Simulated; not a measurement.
# V_N in AlN: formation energy and charge states

An N vacancy (V_N) in AlN (F4̄3m), in a supercell of 54 atoms. The energies are PBEsol results of an electronic-structure code, at geometries from r²SCAN. Zero on the horizontal axis is the valence edge.

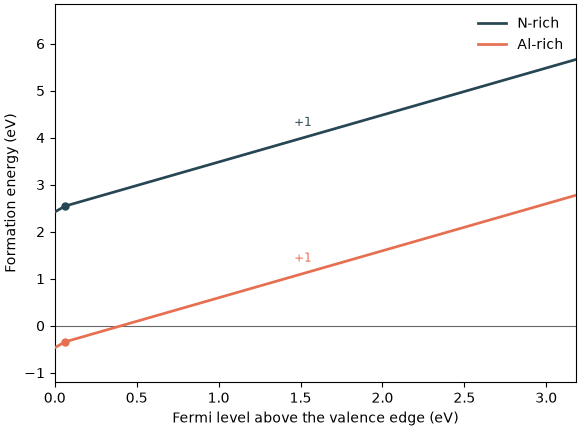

As the Fermi level rises through the gap, the lowest state goes +2 → +1. The transition level is ε(+2/+1) = 0.06 eV, counted from the valence edge. ε(+2/+1) lies so close to a band edge that a cell of 54 atoms can't tell it from a shallow level. ε(+1/0) lies less than 0.2 eV outside the gap, too little to rule it out inside. Going from N-rich to Al-rich conditions lowers all formation energies by 2.89 eV and leaves the transition levels where they are. Under Al-rich conditions the energy falls below zero for some positions of the Fermi level, where the crystal would take up the defect by itself. Compounds other than the host aren't considered in these limits. Charge states from +3 to −1 were run. In charge state −1 carriers would sit in a band of the host, so it is left out. The corrections for finite cell size reach 1.82 eV. PBEsol gives a gap of 3.18 eV, probably less than the measured one, and it can misplace deep levels by several tenths of an eV. Whether AlN takes this structure at room conditions isn't tested here.

Unless a measurement is named, the values are calculated.

Measured cost of this study's runs, whether or not they are used above, all on 4 threads of Arm Neoverse V1, shared host:

| run | level | formula | atoms | charge | k-mesh | cutoff | wall time |
| --- | --- | --- | --- | --- | --- | --- | --- |
| SCF | PBEsol | Al27N26 | 53 | -1 | 2×2×2 | 420 eV | 32 s |
| SCF and fields at the nuclei | PBEsol, spin-polarised | Al27N26 | 53 | 0 | 2×2×2 | 420 eV | 69 s |
| SCF | PBEsol | Al27N26 | 53 | +1 | 2×2×2 | 420 eV | 27 s |
| SCF and fields at the nuclei | PBEsol, spin-polarised | Al27N26 | 53 | +2 | 2×2×2 | 420 eV | 68 s |
| SCF | PBEsol | Al27N26 | 53 | +3 | 2×2×2 | 420 eV | 30 s |
| SCF | PBEsol | AlN | 54 | 0 | 2×2×2 | 420 eV | 12 s |
| SCF and bands | PBEsol | AlN | 2 | 0 | 11×11×11 | 420 eV | 1.8 s |
| place-levels (post-processing) | PBEsol | Al27N26 | 53 | 0 | – | – | 0.36 s |

Each time is that of one step. Some steps read the files of earlier runs, which need not all be listed here.
